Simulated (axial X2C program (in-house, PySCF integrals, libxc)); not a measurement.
## Run report: MtLi⁺, relativistic diatomic calculation

- system: MtLi⁺, single determinant with M_S = 3/2 and |Λ| = 0.
- method: PBE0, spin-free X2C-1e, Mt dyall-cv3z, Li dyall-cv3z (cores contracted) (axial X2C program (in-house, PySCF integrals, libxc))

## Input
```
{"zs": [109, 3], "q": 1, "bas": ["dyall-cv3z", "dyall-cv3z"], "levels": ["PBE0", "HF", "r2SCAN0"], "cc": true, "r0": 2.62, "thr": -2.0, "nmax": 90, "npts": 10, "nst": 2, "ntry": 6}
```

The line is the task of a batch: nuclear charges, charge, bases, the levels to run, a first guess of the distance and further settings. This report covers PBE0 without spin-orbit coupling. The log is that of the reference distance 2.664 Å.

Hardware: 1 thread of Arm Neoverse V2, 24 GiB of memory available, shared host.

Launched within a batch (the task file carries these settings):
```bash
python <driver script> task.json out
```

## Output
```
spin-free X2C-1e  PBE0
basis functions 262  fitting functions 1127  grid points 5084
iter        total energy     max residual
   1     -43693.364951818     2.81e+01
   2     -43694.395104013     3.18e+00
   3     -43694.473818174     1.66e+00
   4     -43694.480396882     1.39e-01
   5     -43694.481065949     2.99e-01
   6     -43694.481634574     3.23e-02
   7     -43694.481636864     2.11e-02
   8     -43694.481649292     1.03e-02
   9     -43694.481650096     4.44e-03
  10     -43694.481650453     1.08e-03
  11     -43694.481650531     6.05e-04
  12     -43694.481650539     1.59e-04
  13     -43694.481650540     5.93e-05
  14     -43694.481650540     1.09e-05
converged
one-electron -58957.12770568  Coulomb 15877.57586426  exact exchange -166.62856809  xc functional -513.25655183  nuclear repulsion 64.95531080
```

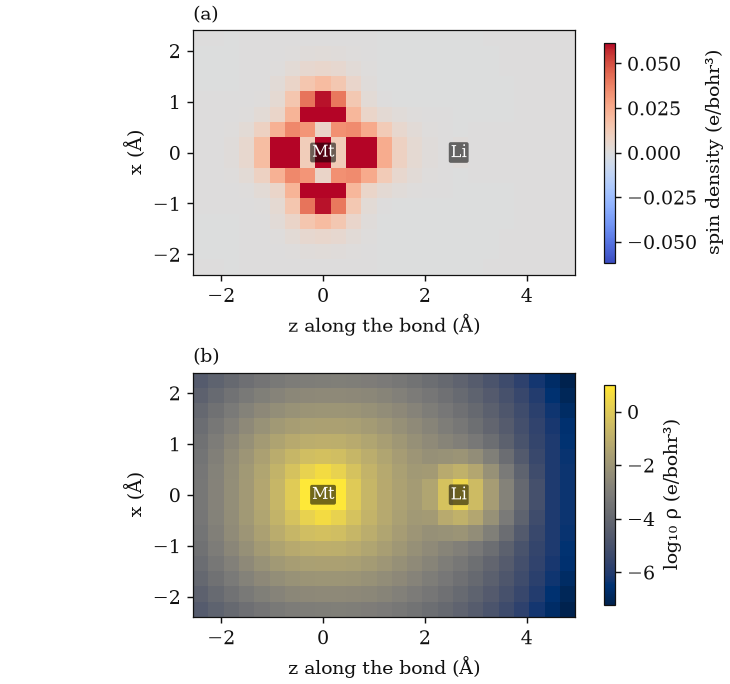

(a) spin density; (b) electron density on a logarithmic scale, in a plane that holds the axis, at 2.66 Å, on points 0.3 Å apart (one half computed, the other mirrored); the structure near the nuclei is finer than these points.

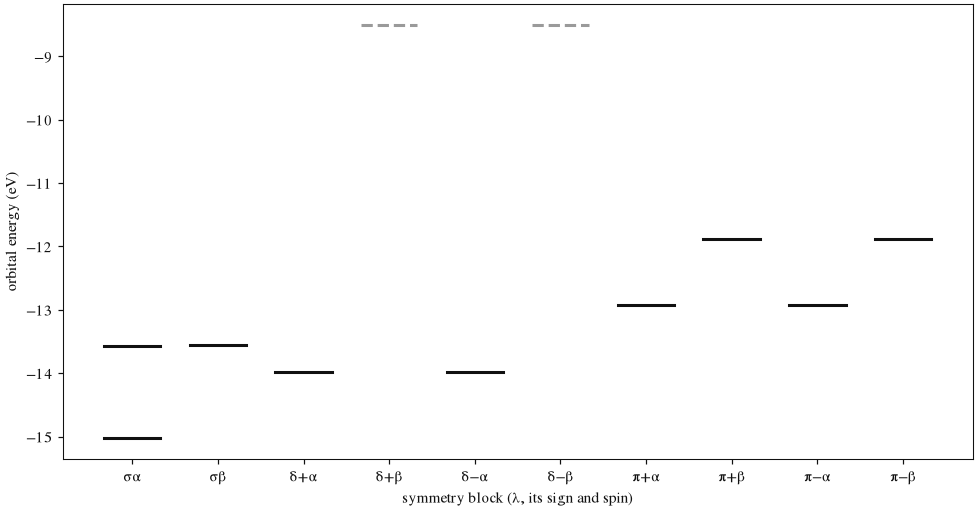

Orbital energies near the frontier at 2.66 Å, filled (solid) and empty (dashed); a label such as π−α means λ = −1 and α spin. The highest filled orbital (π+β; 97 % Mt d) lies at −11.88 eV, the lowest empty one (δ+β; 100 % Mt d) at −8.50 eV.

## Outcome

- outcome: not converged in a step after the SCF shown
- largest ⟨S²⟩ along the curve: 3.76
- wall time: 3 s
- peak memory: 0.6 GiB

## Diagnosis

The SCF whose log is shown converged, but a later step did not. The run therefore gave no full result.
